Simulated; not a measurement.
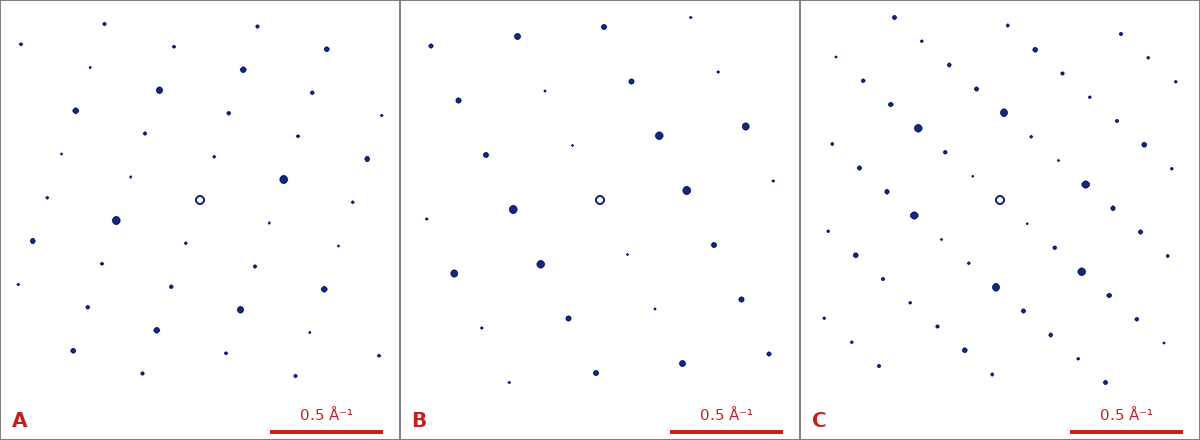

Kinematic electron diffraction patterns (300 kV, B = 0.5 Å², same scale, each along a low-index zone) of three structures of composition Zn2S, each relaxed at zero pressure with DFT PBE, scalar-relativistic, plane waves, PAW.

The structures (standard cells):
1. P-62m (No. 189), a = 7.073 Å, c = 3.670 Å (hexagonal axes), 9 atoms; generated start, possibly hypothetical
2. P6/mmm (No. 191), a = 4.202 Å, c = 3.572 Å (hexagonal axes), 3 atoms; generated start, possibly hypothetical
3. P-3m1 (No. 164), a = 3.518 Å, c = 4.858 Å (hexagonal axes), 3 atoms; generated start, possibly hypothetical

Which pattern belongs to which structure, and along which zone?

Answer. A is structure 3 along [100] or an equivalent direction: rectangular net of 0 0 1 (weak) at d = 4.86 Å and 0 1 0 (weak) at d = 3.05 Å, 90.0° apart. B is structure 2 along [101] or an equivalent direction: centred rectangular net of 0 1 0 (weak) at d = 3.64 Å and 1 0 -1 at d = 2.55 Å, 69.5° apart. C is structure 1 along [101] or an equivalent direction: centred rectangular net of 0 1 0 (weak) at d = 6.13 Å and 1 0 -1 (weak) at d = 3.15 Å, 75.1° apart.

Rank the structures by their computed energy.

Answer. Structure 3 (P-3m1, 17.36 Å³ an atom) is the lowest of these; structure 1 (P-62m, 17.67 Å³ an atom) lies about 350 meV an atom higher; structure 2 (P6/mmm, 18.21 Å³ an atom) lies about 520 meV an atom higher. These are static energies at 0 K; other structures, not shown, may lie lower still.

Timing: 3 timed runs behind this (PBE cell relaxation; inputs of 3 to 9 atoms) needed 46 s to 3.2 min of wall time each, on one thread of Arm Neoverse V2. Launch command: `dft run input.yaml --threads 1 --pin off --max-ram 2560MiB --backend cpu --events-out ev --progress --plain --runs-dir out`. The hosts were shared with other jobs. The program was a development build.
